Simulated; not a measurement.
Molecular dynamics, with input and output: SiH4ClF (part 1 of 5)

The run: molecular dynamics of SiH4ClF. Method and program: RKS PBE0-D4/def2-SVP.

It belongs to a series of runs on one base structure; here: dynamics from the highest image of the converged band. Figures and captions count atoms from 1; the log counts them from 0 in places.

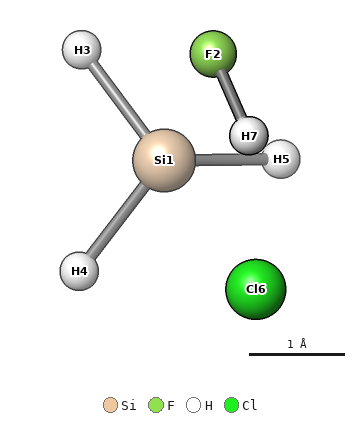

Fig. 1: The input geometry (ball-and-stick view, seen at an oblique angle; atoms are numbered from 1 in the order of the input). Bond lengths as drawn: F–H 1.07 Å and H–Si 1.48 to 1.49 Å.

Input
```yaml
crystal:
  periodic: [false, false, false]
  atoms:
    - { symbol: Si, position_ang: [-0.190229, 0.037811, -0.084101] }
    - { symbol: F, position_ang: [-0.026886, -0.299351, 1.814728] }
    - { symbol: H, position_ang: [1.287957, 0.24233, 0.003786] }
    - { symbol: H, position_ang: [-0.629325, 1.151166, -0.970142] }
    - { symbol: H, position_ang: [-0.487427, -1.316055, -0.60533] }
    - { symbol: Cl, position_ang: [-2.351022, 0.317901, 1.011939] }
    - { symbol: H, position_ang: [-1.074266, -0.133802, 1.925722] }
basis:
  gaussian: { orbitals: def2-SVP }
hamiltonian:
  xc: pbe0
  dispersion: d4
md:
  timestep: 0.5
  n_steps: 200
  ensemble: nve
  temperature: 100.0
  initial_velocities: maxwell_boltzmann
  seed: 9015
```

Hardware: 1 thread of Intel Xeon @ 2.60GHz (Ice Lake), 24 GiB of memory available, shared host.

Launch command:
```bash
dft run input.yaml --threads 1 --pin off --max-ram 2048MiB --backend cpu --events-out ev --progress --plain --runs-dir out
```

Output
```
Engine: dft, x86_64-unknown-linux-gnu
Functional definition: PBE0
  parameter a = 0.25
  parameter kappa = 0.804
  parameter beta = 0.06672455060314922
  exchange = (1 - a)*pbe_x(kappa = kappa, mu = beta*pi^2/3) + a*exact_x
  correlation = pbe_c(beta = beta)
710 factors; integrals over basis functions are off by at most 3.2e-4 eV
mean field evaluation 1: about -23162.6421 eV, gradient 2.2e1 eV
mean field evaluation 2: about -23162.2930 eV, gradient 2.8e1 eV
mean field evaluation 4: about -23163.4907 eV, gradient 9.3e-1 eV
mean field evaluation 8: about -23163.4953 eV, gradient 4.9e-3 eV
mean field -23163.49530818 eV, -851.2427517948 hartree, gradient 3.6e-5 eV, S^2 0.000000; 0 other end points of the search recorded, 0 dependent functions left out
the calculation of the forces begins
reference -23163.49532936 eV, -851.2427525727 hartree; 22, 22 occupied and 48, 48 virtual orbitals, 710 factors
md step     0: t =     0.00 fs  T =   100.0 K  F+E_penalty+E_count = -23163.59285091 eV  E_kin = 0.064630 eV  conserved = -23163.52822091 eV  (22 SCF iters)
these checks for a lower state are left out or cut short: starts, cluster_reference, orbital_swaps, neighbouring_geometries, increment
710 factors; integrals over basis functions are off by at most 3.2e-4 eV
mean field evaluation 16: about -23163.4945 eV, gradient 2.2e-2 eV
mean field -23163.49451300 eV, -851.2427225724 hartree, gradient 6.8e-5 eV, S^2 0.000000; 0 other end points of the search recorded, 0 dependent functions left out
the calculation of the forces begins
reference -23163.49453417 eV, -851.2427233503 hartree; 22, 22 occupied and 48, 48 virtual orbitals, 710 factors
md step     1: t =     0.50 fs  T =    98.8 K  F+E_penalty+E_count = -23163.59204199 eV  E_kin = 0.063827 eV  conserved = -23163.52821454 eV  (24 SCF iters)
[... from here on the SCF iterations and repeated set-up lines of each step are left out, up to the last step ...]
md step     2: t =     1.00 fs  T =    94.7 K  F+E_penalty+E_count = -23163.58936676 eV  E_kin = 0.061174 eV  conserved = -23163.52819250 eV  (24 SCF iters)
md step     3: t =     1.50 fs  T =    88.2 K  F+E_penalty+E_count = -23163.58517891 eV  E_kin = 0.057021 eV  conserved = -23163.52815792 eV  (24 SCF iters)
md step     4: t =     2.00 fs  T =    80.3 K  F+E_penalty+E_count = -23163.58003030 eV  E_kin = 0.051914 eV  conserved = -23163.52811640 eV  (22 SCF iters)
md step     5: t =     2.50 fs  T =    72.0 K  F+E_penalty+E_count = -23163.57458720 eV  E_kin = 0.046513 eV  conserved = -23163.52807411 eV  (21 SCF iters)
md step     6: t =     3.00 fs  T =    64.2 K  F+E_penalty+E_count = -23163.56952667 eV  E_kin = 0.041489 eV  conserved = -23163.52803743 eV  (22 SCF iters)
md step     7: t =     3.50 fs  T =    57.9 K  F+E_penalty+E_count = -23163.56542804 eV  E_kin = 0.037415 eV  conserved = -23163.52801312 eV  (21 SCF iters)
md step     8: t =     4.00 fs  T =    53.6 K  F+E_penalty+E_count = -23163.56267482 eV  E_kin = 0.034670 eV  conserved = -23163.52800524 eV  (20 SCF iters)
md step     9: t =     4.50 fs  T =    51.6 K  F+E_penalty+E_count = -23163.56139247 eV  E_kin = 0.033378 eV  conserved = -23163.52801463 eV  (20 SCF iters)
md step    10: t =     5.00 fs  T =    51.7 K  F+E_penalty+E_count = -23163.56143350 eV  E_kin = 0.033394 eV  conserved = -23163.52803904 eV  (20 SCF iters)
md step    11: t =     5.50 fs  T =    53.1 K  F+E_penalty+E_count = -23163.56241273 eV  E_kin = 0.034340 eV  conserved = -23163.52807287 eV  (22 SCF iters)
md step    12: t =     6.00 fs  T =    55.2 K  F+E_penalty+E_count = -23163.56378902 eV  E_kin = 0.035679 eV  conserved = -23163.52811040 eV  (21 SCF iters)
md step    13: t =     6.50 fs  T =    57.0 K  F+E_penalty+E_count = -23163.56496741 eV  E_kin = 0.036824 eV  conserved = -23163.52814360 eV  (22 SCF iters)
md step    14: t =     7.00 fs  T =    57.6 K  F+E_penalty+E_count = -23163.56541356 eV  E_kin = 0.037246 eV  conserved = -23163.52816748 eV  (22 SCF iters)
md step    15: t =     7.50 fs  T =    56.6 K  F+E_penalty+E_count = -23163.56474510 eV  E_kin = 0.036568 eV  conserved = -23163.52817758 eV  (22 SCF iters)
md step    16: t =     8.00 fs  T =    53.6 K  F+E_penalty+E_count = -23163.56279762 eV  E_kin = 0.034625 eV  conserved = -23163.52817228 eV  (21 SCF iters)
md step    17: t =     8.50 fs  T =    48.7 K  F+E_penalty+E_count = -23163.55964949 eV  E_kin = 0.031497 eV  conserved = -23163.52815267 eV  (22 SCF iters)
md step    18: t =     9.00 fs  T =    42.5 K  F+E_penalty+E_count = -23163.55560551 eV  E_kin = 0.027483 eV  conserved = -23163.52812218 eV  (22 SCF iters)
md step    19: t =     9.50 fs  T =    35.7 K  F+E_penalty+E_count = -23163.55114334 eV  E_kin = 0.023057 eV  conserved = -23163.52808599 eV  (22 SCF iters)
md step    20: t =    10.00 fs  T =    29.1 K  F+E_penalty+E_count = -23163.54683150 eV  E_kin = 0.018781 eV  conserved = -23163.52805023 eV  (23 SCF iters)
md step    21: t =    10.50 fs  T =    23.5 K  F+E_penalty+E_count = -23163.54323280 eV  E_kin = 0.015212 eV  conserved = -23163.52802077 eV  (22 SCF iters)
md step    22: t =    11.00 fs  T =    19.8 K  F+E_penalty+E_count = -23163.54081062 eV  E_kin = 0.012808 eV  conserved = -23163.52800245 eV  (21 SCF iters)
md step    23: t =    11.50 fs  T =    18.3 K  F+E_penalty+E_count = -23163.53985422 eV  E_kin = 0.011856 eV  conserved = -23163.52799776 eV  (20 SCF iters)
md step    24: t =    12.00 fs  T =    19.2 K  F+E_penalty+E_count = -23163.54043851 eV  E_kin = 0.012432 eV  conserved = -23163.52800676 eV  (17 SCF iters)
md step    25: t =    12.50 fs  T =    22.3 K  F+E_penalty+E_count = -23163.54242352 eV  E_kin = 0.014397 eV  conserved = -23163.52802685 eV  (19 SCF iters)
md step    26: t =    13.00 fs  T =    27.0 K  F+E_penalty+E_count = -23163.54549298 eV  E_kin = 0.017439 eV  conserved = -23163.52805385 eV  (22 SCF iters)
md step    27: t =    13.50 fs  T =    32.7 K  F+E_penalty+E_count = -23163.54921985 eV  E_kin = 0.021137 eV  conserved = -23163.52808282 eV  (20 SCF iters)
md step    28: t =    14.00 fs  T =    38.7 K  F+E_penalty+E_count = -23163.55314402 eV  E_kin = 0.025035 eV  conserved = -23163.52810924 eV  (22 SCF iters)
md step    29: t =    14.50 fs  T =    44.4 K  F+E_penalty+E_count = -23163.55684494 eV  E_kin = 0.028715 eV  conserved = -23163.52812974 eV  (22 SCF iters)
md step    30: t =    15.00 fs  T =    49.3 K  F+E_penalty+E_count = -23163.55999589 eV  E_kin = 0.031853 eV  conserved = -23163.52814264 eV  (22 SCF iters)
md step    31: t =    15.50 fs  T =    53.0 K  F+E_penalty+E_count = -23163.56239289 eV  E_kin = 0.034245 eV  conserved = -23163.52814781 eV  (22 SCF iters)
md step    32: t =    16.00 fs  T =    55.4 K  F+E_penalty+E_count = -23163.56395840 eV  E_kin = 0.035812 eV  conserved = -23163.52814630 eV  (23 SCF iters)
md step    33: t =    16.50 fs  T =    56.6 K  F+E_penalty+E_count = -23163.56472657 eV  E_kin = 0.036587 eV  conserved = -23163.52813973 eV  (23 SCF iters)
md step    34: t =    17.00 fs  T =    56.8 K  F+E_penalty+E_count = -23163.56481948 eV  E_kin = 0.036690 eV  conserved = -23163.52812996 eV  (24 SCF iters)
md step    35: t =    17.50 fs  T =    56.2 K  F+E_penalty+E_count = -23163.56442278 eV  E_kin = 0.036305 eV  conserved = -23163.52811745 eV  (23 SCF iters)
md step    36: t =    18.00 fs  T =    55.2 K  F+E_penalty+E_count = -23163.56376954 eV  E_kin = 0.035667 eV  conserved = -23163.52810217 eV  (22 SCF iters)
md step    37: t =    18.50 fs  T =    54.2 K  F+E_penalty+E_count = -23163.56312945 eV  E_kin = 0.035044 eV  conserved = -23163.52808519 eV  (23 SCF iters)
md step    38: t =    19.00 fs  T =    53.7 K  F+E_penalty+E_count = -23163.56279258 eV  E_kin = 0.034724 eV  conserved = -23163.52806813 eV  (23 SCF iters)
md step    39: t =    19.50 fs  T =    54.1 K  F+E_penalty+E_count = -23163.56304014 eV  E_kin = 0.034986 eV  conserved = -23163.52805390 eV  (22 SCF iters)
md step    40: t =    20.00 fs  T =    55.8 K  F+E_penalty+E_count = -23163.56409469 eV  E_kin = 0.036047 eV  conserved = -23163.52804775 eV  (21 SCF iters)
md step    41: t =    20.50 fs  T =    58.8 K  F+E_penalty+E_count = -23163.56605057 eV  E_kin = 0.037997 eV  conserved = -23163.52805336 eV  (22 SCF iters)
md step    42: t =    21.00 fs  T =    63.0 K  F+E_penalty+E_count = -23163.56881463 eV  E_kin = 0.040742 eV  conserved = -23163.52807252 eV  (22 SCF iters)
md step    43: t =    21.50 fs  T =    68.0 K  F+E_penalty+E_count = -23163.57208145 eV  E_kin = 0.043979 eV  conserved = -23163.52810246 eV  (21 SCF iters)
md step    44: t =    22.00 fs  T =    73.1 K  F+E_penalty+E_count = -23163.57537364 eV  E_kin = 0.047236 eV  conserved = -23163.52813791 eV  (22 SCF iters)
md step    45: t =    22.50 fs  T =    77.3 K  F+E_penalty+E_count = -23163.57813877 eV  E_kin = 0.049970 eV  conserved = -23163.52816924 eV  (22 SCF iters)
md step    46: t =    23.00 fs  T =    80.0 K  F+E_penalty+E_count = -23163.57988822 eV  E_kin = 0.051700 eV  conserved = -23163.52818829 eV  (22 SCF iters)
md step    47: t =    23.50 fs  T =    80.7 K  F+E_penalty+E_count = -23163.58032335 eV  E_kin = 0.052133 eV  conserved = -23163.52819008 eV  (22 SCF iters)
md step    48: t =    24.00 fs  T =    79.3 K  F+E_penalty+E_count = -23163.57941298 eV  E_kin = 0.051239 eV  conserved = -23163.52817427 eV  (22 SCF iters)
md step    49: t =    24.50 fs  T =    76.2 K  F+E_penalty+E_count = -23163.57739955 eV  E_kin = 0.049255 eV  conserved = -23163.52814492 eV  (22 SCF iters)
md step    50: t =    25.00 fs  T =    72.1 K  F+E_penalty+E_count = -23163.57473777 eV  E_kin = 0.046629 eV  conserved = -23163.52810882 eV  (22 SCF iters)
md step    51: t =    25.50 fs  T =    67.9 K  F+E_penalty+E_count = -23163.57198923 eV  E_kin = 0.043915 eV  conserved = -23163.52807376 eV  (21 SCF iters)
md step    52: t =    26.00 fs  T =    64.5 K  F+E_penalty+E_count = -23163.56970341 eV  E_kin = 0.041657 eV  conserved = -23163.52804618 eV  (22 SCF iters)
md step    53: t =    26.50 fs  T =    62.3 K  F+E_penalty+E_count = -23163.56831565 eV  E_kin = 0.040285 eV  conserved = -23163.52803028 eV  (21 SCF iters)
md step    54: t =    27.00 fs  T =    62.0 K  F+E_penalty+E_count = -23163.56808021 eV  E_kin = 0.040053 eV  conserved = -23163.52802732 eV  (21 SCF iters)
md step    55: t =    27.50 fs  T =    63.5 K  F+E_penalty+E_count = -23163.56904697 eV  E_kin = 0.041011 eV  conserved = -23163.52803637 eV  (20 SCF iters)
md step    56: t =    28.00 fs  T =    66.6 K  F+E_penalty+E_count = -23163.57107535 eV  E_kin = 0.043021 eV  conserved = -23163.52805478 eV  (21 SCF iters)
md step    57: t =    28.50 fs  T =    70.9 K  F+E_penalty+E_count = -23163.57387471 eV  E_kin = 0.045795 eV  conserved = -23163.52807943 eV  (22 SCF iters)
md step    58: t =    29.00 fs  T =    75.7 K  F+E_penalty+E_count = -23163.57705505 eV  E_kin = 0.048948 eV  conserved = -23163.52810720 eV  (22 SCF iters)
md step    59: t =    29.50 fs  T =    80.5 K  F+E_penalty+E_count = -23163.58017789 eV  E_kin = 0.052042 eV  conserved = -23163.52813554 eV  (22 SCF iters)
md step    60: t =    30.00 fs  T =    84.5 K  F+E_penalty+E_count = -23163.58280190 eV  E_kin = 0.054640 eV  conserved = -23163.52816189 eV  (24 SCF iters)
md step    61: t =    30.50 fs  T =    87.2 K  F+E_penalty+E_count = -23163.58452906 eV  E_kin = 0.056346 eV  conserved = -23163.52818297 eV  (23 SCF iters)
md step    62: t =    31.00 fs  T =    88.0 K  F+E_penalty+E_count = -23163.58506126 eV  E_kin = 0.056867 eV  conserved = -23163.52819409 eV  (23 SCF iters)
md step    63: t =    31.50 fs  T =    86.8 K  F+E_penalty+E_count = -23163.58427607 eV  E_kin = 0.056086 eV  conserved = -23163.52818961 eV  (23 SCF iters)
md step    64: t =    32.00 fs  T =    83.8 K  F+E_penalty+E_count = -23163.58231480 eV  E_kin = 0.054151 eV  conserved = -23163.52816395 eV  (22 SCF iters)
md step    65: t =    32.50 fs  T =    79.7 K  F+E_penalty+E_count = -23163.57965482 eV  E_kin = 0.051539 eV  conserved = -23163.52811573 eV  (22 SCF iters)
md step    66: t =    33.00 fs  T =    75.9 K  F+E_penalty+E_count = -23163.57710959 eV  E_kin = 0.049057 eV  conserved = -23163.52805301 eV  (23 SCF iters)
md step    67: t =    33.50 fs  T =    73.8 K  F+E_penalty+E_count = -23163.57569664 eV  E_kin = 0.047704 eV  conserved = -23163.52799313 eV  (20 SCF iters)
md step    68: t =    34.00 fs  T =    74.9 K  F+E_penalty+E_count = -23163.57636514 eV  E_kin = 0.048407 eV  conserved = -23163.52795829 eV  (21 SCF iters)
md step    69: t =    34.50 fs  T =    80.0 K  F+E_penalty+E_count = -23163.57965567 eV  E_kin = 0.051690 eV  conserved = -23163.52796594 eV  (22 SCF iters)
md step    70: t =    35.00 fs  T =    88.8 K  F+E_penalty+E_count = -23163.58544141 eV  E_kin = 0.057423 eV  conserved = -23163.52801853 eV  (21 SCF iters)
md step    71: t =    35.50 fs  T =   100.3 K  F+E_penalty+E_count = -23163.59289685 eV  E_kin = 0.064797 eV  conserved = -23163.52810014 eV  (22 SCF iters)
md step    72: t =    36.00 fs  T =   112.3 K  F+E_penalty+E_count = -23163.60073718 eV  E_kin = 0.072552 eV  conserved = -23163.52818538 eV  (22 SCF iters)
md step    73: t =    36.50 fs  T =   122.8 K  F+E_penalty+E_count = -23163.60762005 eV  E_kin = 0.079373 eV  conserved = -23163.52824747 eV  (24 SCF iters)
md step    74: t =    37.00 fs  T =   130.4 K  F+E_penalty+E_count = -23163.61254865 eV  E_kin = 0.084277 eV  conserved = -23163.52827180 eV  (24 SCF iters)
md step    75: t =    37.50 fs  T =   134.4 K  F+E_penalty+E_count = -23163.61511782 eV  E_kin = 0.086863 eV  conserved = -23163.52825512 eV  (24 SCF iters)
md step    76: t =    38.00 fs  T =   135.2 K  F+E_penalty+E_count = -23163.61556667 eV  E_kin = 0.087361 eV  conserved = -23163.52820547 eV  (23 SCF iters)
md step    77: t =    38.50 fs  T =   133.9 K  F+E_penalty+E_count = -23163.61466251 eV  E_kin = 0.086526 eV  conserved = -23163.52813632 eV  (21 SCF iters)
md step    78: t =    39.00 fs  T =   132.2 K  F+E_penalty+E_count = -23163.61349057 eV  E_kin = 0.085428 eV  conserved = -23163.52806271 eV  (22 SCF iters)
md step    79: t =    39.50 fs  T =   131.9 K  F+E_penalty+E_count = -23163.61321383 eV  E_kin = 0.085215 eV  conserved = -23163.52799871 eV  (22 SCF iters)
md step    80: t =    40.00 fs  T =   134.4 K  F+E_penalty+E_count = -23163.61484685 eV  E_kin = 0.086891 eV  conserved = -23163.52795579 eV  (22 SCF iters)
md step    81: t =    40.50 fs  T =   141.0 K  F+E_penalty+E_count = -23163.61906916 eV  E_kin = 0.091127 eV  conserved = -23163.52794224 eV  (22 SCF iters)
md step    82: t =    41.00 fs  T =   151.8 K  F+E_penalty+E_count = -23163.62609251 eV  E_kin = 0.098130 eV  conserved = -23163.52796245 eV  (22 SCF iters)
md step    83: t =    41.50 fs  T =   166.5 K  F+E_penalty+E_count = -23163.63559474 eV  E_kin = 0.107579 eV  conserved = -23163.52801579 eV  (22 SCF iters)
md step    84: t =    42.00 fs  T =   183.6 K  F+E_penalty+E_count = -23163.64673592 eV  E_kin = 0.118640 eV  conserved = -23163.52809567 eV  (23 SCF iters)
md step    85: t =    42.50 fs  T =   201.3 K  F+E_penalty+E_count = -23163.65827426 eV  E_kin = 0.130086 eV  conserved = -23163.52818806 eV  (23 SCF iters)
md step    86: t =    43.00 fs  T =   217.4 K  F+E_penalty+E_count = -23163.66879844 eV  E_kin = 0.140527 eV  conserved = -23163.52827138 eV  (23 SCF iters)
md step    87: t =    43.50 fs  T =   230.2 K  F+E_penalty+E_count = -23163.67707274 eV  E_kin = 0.148753 eV  conserved = -23163.52831938 eV  (23 SCF iters)
md step    88: t =    44.00 fs  T =   238.5 K  F+E_penalty+E_count = -23163.68244277 eV  E_kin = 0.154134 eV  conserved = -23163.52830866 eV  (22 SCF iters)
md step    89: t =    44.50 fs  T =   242.8 K  F+E_penalty+E_count = -23163.68517494 eV  E_kin = 0.156942 eV  conserved = -23163.52823268 eV  (23 SCF iters)
md step    90: t =    45.00 fs  T =   245.1 K  F+E_penalty+E_count = -23163.68653127 eV  E_kin = 0.158419 eV  conserved = -23163.52811254 eV  (22 SCF iters)
md step    91: t =    45.50 fs  T =   248.2 K  F+E_penalty+E_count = -23163.68841962 eV  E_kin = 0.160423 eV  conserved = -23163.52799632 eV  (23 SCF iters)
md step    92: t =    46.00 fs  T =   254.9 K  F+E_penalty+E_count = -23163.69265277 eV  E_kin = 0.164715 eV  conserved = -23163.52793806 eV  (20 SCF iters)
md step    93: t =    46.50 fs  T =   266.4 K  F+E_penalty+E_count = -23163.70014130 eV  E_kin = 0.172177 eV  conserved = -23163.52796398 eV  (22 SCF iters)
md step    94: t =    47.00 fs  T =   282.3 K  F+E_penalty+E_count = -23163.71049496 eV  E_kin = 0.182437 eV  conserved = -23163.52805796 eV  (22 SCF iters)
md step    95: t =    47.50 fs  T =   300.3 K  F+E_penalty+E_count = -23163.72227768 eV  E_kin = 0.194108 eV  conserved = -23163.52816924 eV  (22 SCF iters)
md step    96: t =    48.00 fs  T =   318.0 K  F+E_penalty+E_count = -23163.73375938 eV  E_kin = 0.205512 eV  conserved = -23163.52824742 eV  (24 SCF iters)
md step    97: t =    48.50 fs  T =   333.3 K  F+E_penalty+E_count = -23163.74369567 eV  E_kin = 0.215430 eV  conserved = -23163.52826556 eV  (23 SCF iters)
md step    98: t =    49.00 fs  T =   345.9 K  F+E_penalty+E_count = -23163.75176121 eV  E_kin = 0.223535 eV  conserved = -23163.52822603 eV  (23 SCF iters)
md step    99: t =    49.50 fs  T =   356.5 K  F+E_penalty+E_count = -23163.75853586 eV  E_kin = 0.230385 eV  conserved = -23163.52815063 eV  (24 SCF iters)
md step   100: t =    50.00 fs  T =   366.9 K  F+E_penalty+E_count = -23163.76517894 eV  E_kin = 0.237112 eV  conserved = -23163.52806680 eV  (21 SCF iters)
md step   101: t =    50.50 fs  T =   379.1 K  F+E_penalty+E_count = -23163.77299430 eV  E_kin = 0.244994 eV  conserved = -23163.52800048 eV  (21 SCF iters)
md step   102: t =    51.00 fs  T =   394.6 K  F+E_penalty+E_count = -23163.78302454 eV  E_kin = 0.255055 eV  conserved = -23163.52796906 eV  (23 SCF iters)
md step   103: t =    51.50 fs  T =   414.3 K  F+E_penalty+E_count = -23163.79575557 eV  E_kin = 0.267771 eV  conserved = -23163.52798432 eV  (24 SCF iters)
md step   104: t =    52.00 fs  T =   437.7 K  F+E_penalty+E_count = -23163.81094307 eV  E_kin = 0.282896 eV  conserved = -23163.52804743 eV  (24 SCF iters)
md step   105: t =    52.50 fs  T =   463.3 K  F+E_penalty+E_count = -23163.82760098 eV  E_kin = 0.299453 eV  conserved = -23163.52814785 eV  (25 SCF iters)
md step   106: t =    53.00 fs  T =   488.8 K  F+E_penalty+E_count = -23163.84419253 eV  E_kin = 0.315934 eV  conserved = -23163.52825845 eV  (28 SCF iters)
md step   107: t =    53.50 fs  T =   511.8 K  F+E_penalty+E_count = -23163.85908068 eV  E_kin = 0.330745 eV  conserved = -23163.52833529 eV  (28 SCF iters)
md step   108: t =    54.00 fs  T =   530.5 K  F+E_penalty+E_count = -23163.87121939 eV  E_kin = 0.342890 eV  conserved = -23163.52832932 eV  (25 SCF iters)
md step   109: t =    54.50 fs  T =   545.7 K  F+E_penalty+E_count = -23163.88088427 eV  E_kin = 0.352669 eV  conserved = -23163.52821480 eV  (25 SCF iters)
md step   110: t =    55.00 fs  T =   560.1 K  F+E_penalty+E_count = -23163.89000468 eV  E_kin = 0.361981 eV  conserved = -23163.52802339 eV  (25 SCF iters)
md step   111: t =    55.50 fs  T =   578.3 K  F+E_penalty+E_count = -23163.90161617 eV  E_kin = 0.373766 eV  conserved = -23163.52785017 eV  (24 SCF iters, 3 dispersion substeps)
md step   112: t =    56.00 fs  T =   604.3 K  F+E_penalty+E_count = -23163.91839496 eV  E_kin = 0.390591 eV  conserved = -23163.52780370 eV  (22 SCF iters, 3 dispersion substeps)
md step   113: t =    56.50 fs  T =   639.2 K  F+E_penalty+E_count = -23163.94104342 eV  E_kin = 0.413119 eV  conserved = -23163.52792452 eV  (22 SCF iters, 3 dispersion substeps)
```

The PBE0-D4/def2-SVP dynamics run behind this (7 atoms in its input) needed 5.3 min of wall time on one thread of Intel Xeon at 2.6 GHz (Ice Lake). The machine was shared, and the program was a development build.
